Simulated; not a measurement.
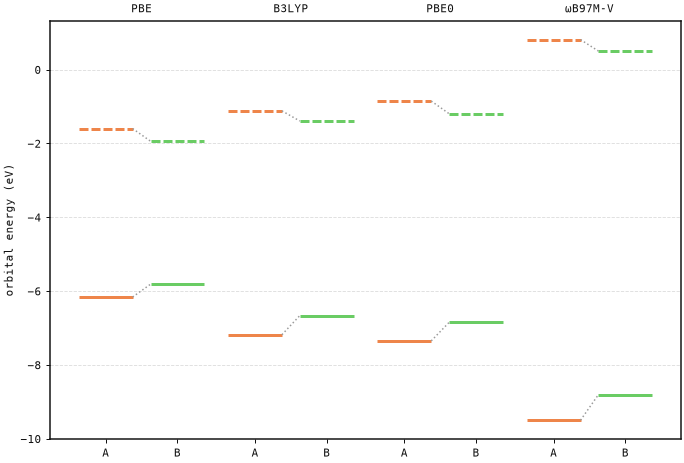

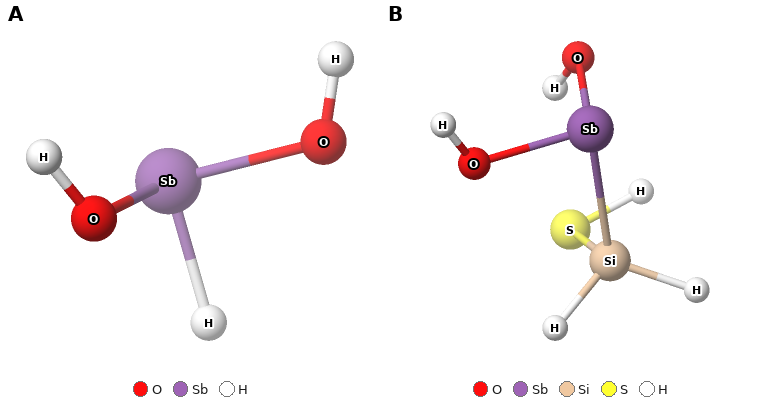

One change: A, SbH₃O₂ (SMILES [OH][SbH][OH]), becomes B, SiSbH₅SO₂ (SMILES [OH][Sb]([OH])[SiH2]S). H on Sb is replaced by SiH₃S (bound through Si). HOMO (solid) and LUMO (dashed) computed in def2-TZVPP at PBE0-D4/def2-TZVP geometries, both minima by their frequencies, gas phase. Empty levels above zero depend strongly on the basis.

> What does the change do to HOMO and LUMO?

PBE: the HOMO rises by 0.35 eV, the LUMO falls by 0.34 eV, and the separation goes from 4.56 to 3.87 eV. B3LYP: the HOMO rises by 0.52 eV, the LUMO falls by 0.28 eV, and the separation goes from 6.06 to 5.27 eV. PBE0: the HOMO rises by 0.50 eV, the LUMO falls by 0.34 eV, and the separation goes from 6.50 to 5.65 eV. ωB97M-V: the HOMO rises by 0.70 eV, the LUMO falls by 0.31 eV, and the separation goes from 10.31 to 9.31 eV.

> Do the functionals agree on the effect?

They agree on the direction for both levels; the HOMO shift lies between 0.35 and 0.70 eV and the LUMO shift between −0.34 and −0.28 eV, while the separations themselves differ by up to 5.7 eV between functionals.

Known limits of this run: core potentials past krypton; spin-orbit coupling is left out, and with Sb it can shift these values; one conformer of each flexible molecule.
